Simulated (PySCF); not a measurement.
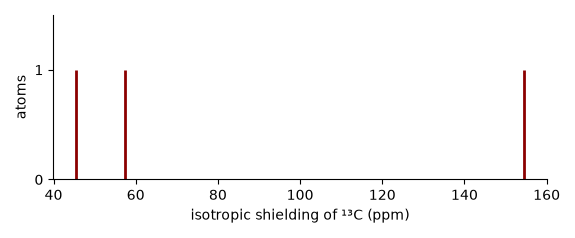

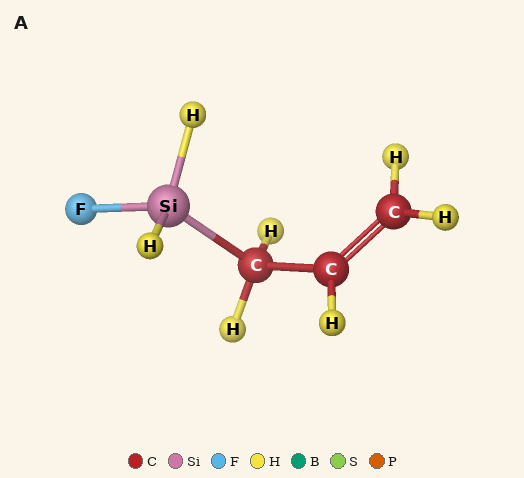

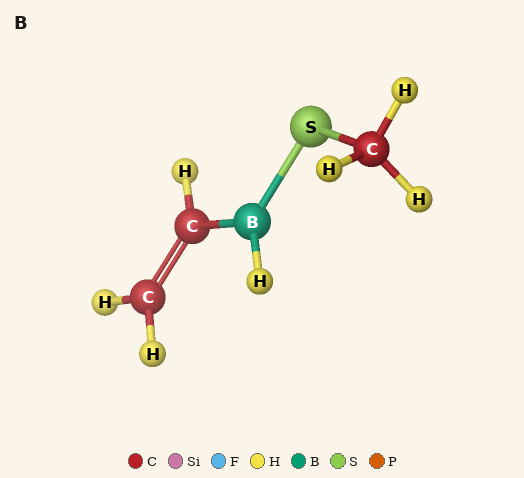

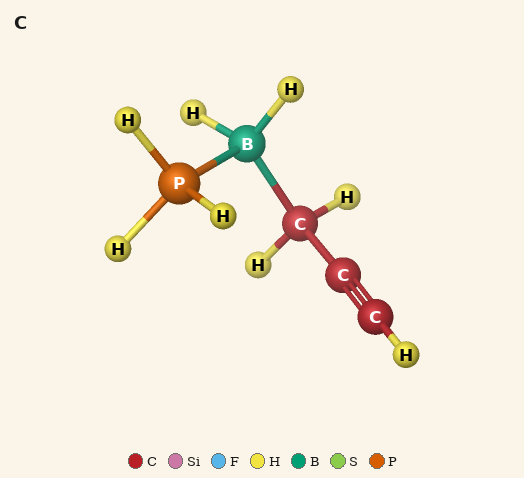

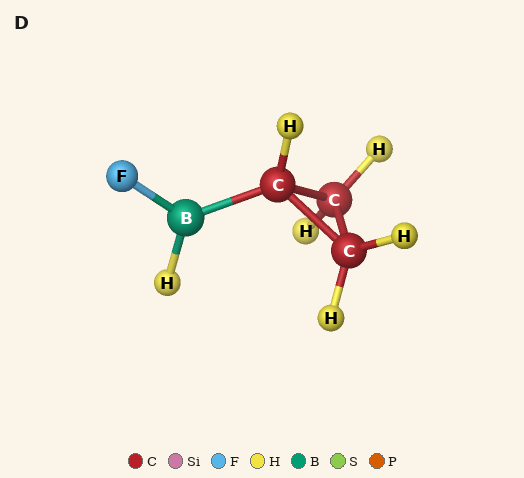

The sticks are computed shieldings of one of the molecules, for one fixed geometry (PBE0-D3(BJ)/def2-SVP) with near-equal lines merged to their mean. Low shielding means a high chemical shift. Method: GIAO B97-D/pcSseg-2 NMR shielding, non-relativistic, gas phase (PySCF 2.14.0).

**Which molecule gives this pattern?**

A, `C=CC[SiH2]F`. Its 3 C atoms give lines at 45.4, 57.5, 154.6 ppm.

Cost: 4 timed runs behind this (B97-D/pcSseg-2 NMR shielding; inputs of 11 to 13 atoms) took 38 to 58 s of wall time each, on one thread of Arm Neoverse V1. The hosts were shared, so the times are rough.
